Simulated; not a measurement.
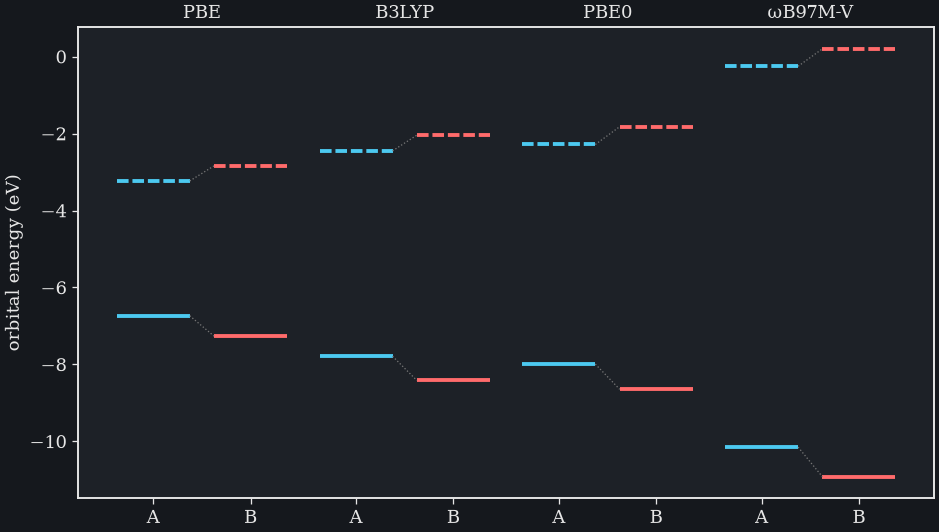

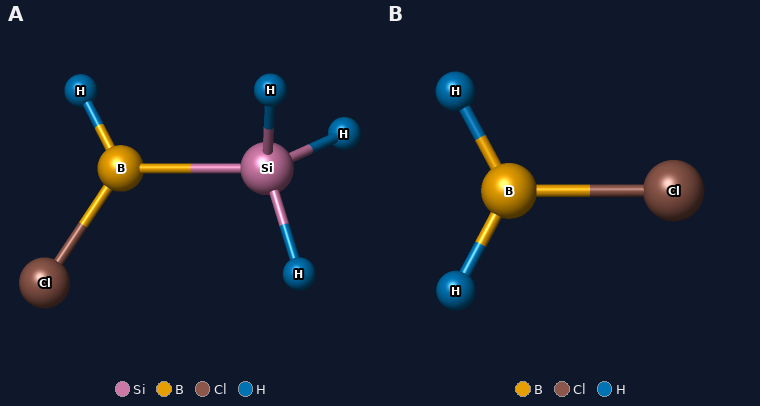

One change: A, BSiH₄Cl (SMILES [SiH3]BCl), becomes B, BH₂Cl (SMILES BCl). SiH₃ on B is replaced by H. HOMO (solid) and LUMO (dashed) computed in def2-TZVPP at PBE0-D4/def2-TZVP geometries, both minima by their frequencies, gas phase. Empty levels above zero depend strongly on the basis.

### What does the change do to HOMO and LUMO?

PBE: the HOMO falls by 0.53 eV, the LUMO rises by 0.39 eV, and the separation goes from 3.50 to 4.43 eV. B3LYP: the HOMO falls by 0.63 eV, the LUMO rises by 0.41 eV, and the separation goes from 5.34 to 6.38 eV. PBE0: the HOMO falls by 0.65 eV, the LUMO rises by 0.46 eV, and the separation goes from 5.71 to 6.83 eV. ωB97M-V: the HOMO falls by 0.77 eV, the LUMO rises by 0.45 eV, and the separation goes from 9.90 to 11.13 eV.

### Do the functionals agree on the effect?

They agree on the direction for both levels; the HOMO shift lies between −0.77 and −0.53 eV and the LUMO shift between 0.39 and 0.46 eV, while the separations themselves differ by up to 6.7 eV between functionals.
